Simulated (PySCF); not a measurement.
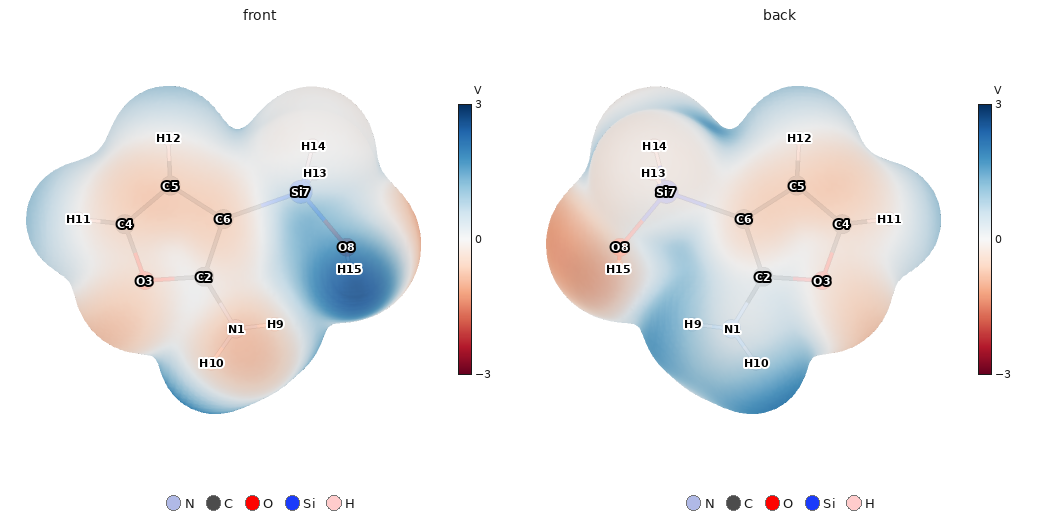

*C₄H₇NO₂Si. The electrostatic potential painted on the density surface at 0.002 e/bohr³, seen from the front and from behind; the colour scale runs from red (negative) to blue (positive).*

Geometry: GFN2-xTB.

The calculation used B3LYP/def2-SVPD, SCF density, gas phase (PySCF 2.14.0).

```
atom    x (Å)    y (Å)    z (Å)
   N   0.0363   2.0141   0.2901
   C   0.6546   0.8091   0.0299
   O   1.9987   0.7997  -0.0435
   C   2.3651  -0.5006  -0.2216
   C   1.2711  -1.2938  -0.2642
   C   0.1279  -0.4541  -0.0955
  Si  -1.6747  -0.9291  -0.1062
   O  -2.5718   0.3098   0.4732
   H  -0.9167   2.0542  -0.0386
   H   0.5911   2.8186   0.0377
   H   3.4153  -0.6965  -0.2983
   H   1.2507  -2.3564  -0.3958
   H  -2.2254  -1.0407  -1.4544
   H  -1.8750  -2.1394   0.6959
   H  -2.4516   0.6130   1.3693
```

### Where is the surface potential most negative and most positive?

The most negative region (about −1.3 V, or −30 kcal/mol for a unit charge) lies over O8, the most positive (about +2.4 V, or +55 kcal/mol for a unit charge) over H15. O8 is a likely acceptor of a hydrogen bond.

### What dipole moment does the calculation give?

Its dipole moment is 1.02 D.

Cost: the TDDFT B3LYP/def2-SVPD run behind this (15 atoms in its input) took 90 s of wall time on one thread of Arm Neoverse N1, with a peak memory of 0.9 GiB. The host was shared, so the time is rough.
